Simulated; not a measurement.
# The band structure of black phosphorene bilayer in an electric field

Black phosphorene bilayer, a = 4.345 Å and b = 3.301 Å in the plane. Computed with PBE (a plane-wave cutoff of 420 eV and 10 × 14 × 1 k-points). The field stands at right angles to the layer. Each panel has its zero at its own valence-band top.

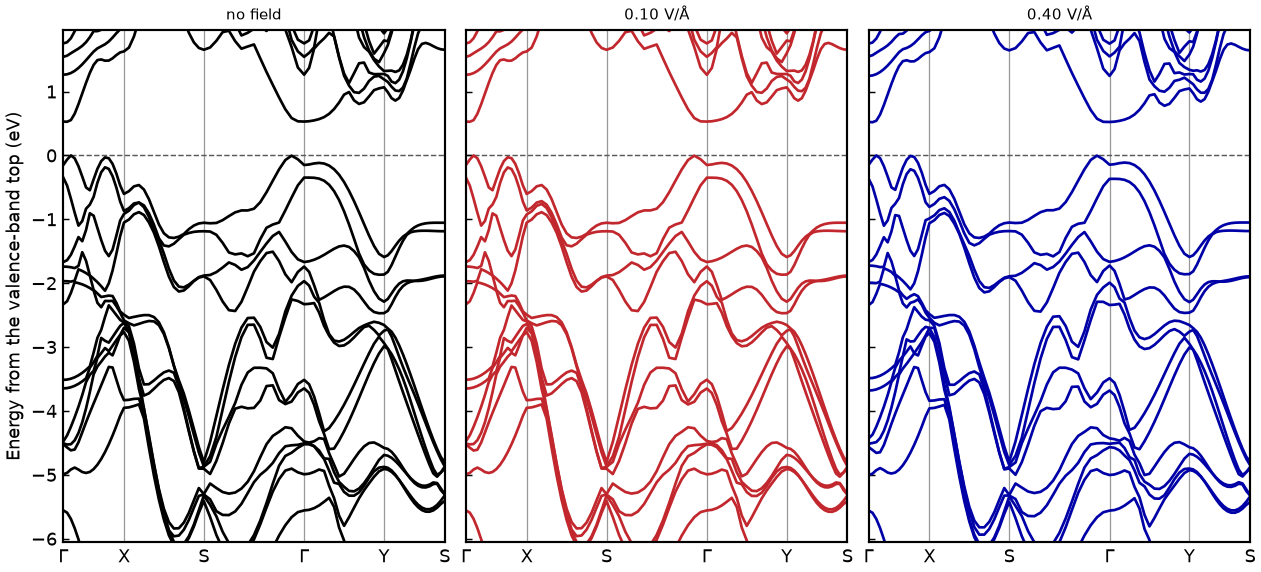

| field | gap on the path (eV) | smallest vertical gap (eV) | valence top | conduction bottom |
| --- | --- | --- | --- | --- |
| no field | 0.53 | 0.55 | between Γ and X (about 13 % of the way from Γ) | between Γ and X (about 6 % of the way from Γ) |
| 0.10 V/Å | 0.53 | 0.55 | between Γ and X (about 13 % of the way from Γ) | between Γ and X (about 6 % of the way from Γ) |
| 0.40 V/Å | 0.52 | 0.54 | between Γ and X (about 13 % of the way from Γ) | between Γ and X (about 6 % of the way from Γ) |

The gap on this path changes by less than 0.01 eV. Gaps from PBE tend to fall short of measured ones, often by a third or more.

What the underlying runs cost (PBE-D3(BJ), P, 8 atoms, k-mesh 10×14×1, cutoff 420 eV), all on 2 threads of Intel Xeon at 2.50GHz (Skylake/Cascade Lake), shared host:

| run | runs | wall time |
| --- | --- | --- |
| SCF, bands and DOS | 1 | 79 s |
| SCF and bands | 2 | 84 to 89 s each |
